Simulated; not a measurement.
Input file:

```
crystal:
  periodic: [false, false, false]
  atoms:
    - {symbol: Al, position_ang: [-0.067623, -0.328251, 0.143442]}
    - {symbol: C, position_ang: [0.166371, 1.739676, -0.053954]}
    - {symbol: C, position_ang: [-1.976803, -0.686165, 0.433384]}
    - {symbol: C, position_ang: [1.350156, -0.976442, 1.337939]}
    - {symbol: C, position_ang: [0.428796, -0.751729, -1.817956]}
    - {symbol: C, position_ang: [0.547744, 0.488581, -1.857613]}
    - {symbol: H, position_ang: [-0.562971, 2.322433, -0.614456]}
    - {symbol: H, position_ang: [1.161492, 2.172105, -0.145679]}
    - {symbol: H, position_ang: [-0.116509, 1.810246, 1.009280]}
    - {symbol: H, position_ang: [-2.304412, -0.284820, 1.398859]}
    - {symbol: H, position_ang: [-2.195479, -1.758313, 0.442749]}
    - {symbol: H, position_ang: [-2.602363, -0.229879, -0.339354]}
    - {symbol: H, position_ang: [2.343160, -0.657069, 1.008220]}
    - {symbol: H, position_ang: [1.204694, -0.595422, 2.354925]}
    - {symbol: H, position_ang: [1.361491, -2.068631, 1.404924]}
    - {symbol: H, position_ang: [0.512420, -1.643677, -2.411517]}
    - {symbol: H, position_ang: [0.749836, 1.447058, -2.293393]}
basis:
  gaussian: {orbitals: def2-TZVPP}
hamiltonian: {xc: pbe0, dispersion: d4}
output: {orbitals: {seedname: orbitals}}
```

Command:

```sh
dft run in.yaml --threads 4 --pin off --events-out ev --progress --plain --max-ram 46080MiB --backend cuda --devices 0, --max-vram 37GiB
```

A transition-state structure; geometry: PBE0-D4/def2-TZVP.

All numbers below come from RKS PBE0-D4/def2-TZVPP.

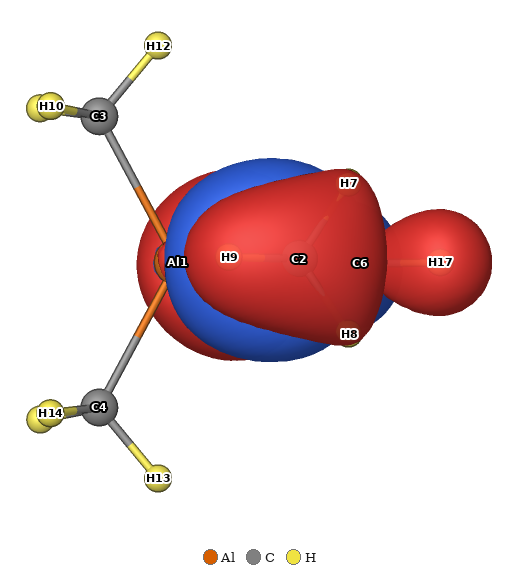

C$_{5}$H$_{11}$Al. The HOMO−1 at ±0.1 Å⁻³ᐟ² (blue and red are the two phases), seen across its widest extent.

Question: Where does this orbital lie, and at what energy?

Answer: By Hirshfeld shares it lies mainly on C2 (about 35 %), C5 (about 25 %), Al1 (about 15 %) and C6 (about 5 %). Its energy is −7.28 eV.

Run time: the PBE0-D4/def2-TZVPP run behind this (17 atoms in its input) needed 2.4 s on one NVIDIA H100 GPU, with 4 threads of AMD EPYC 7R13. The host and GPU were shared, so the time is rough. The program was a development build.
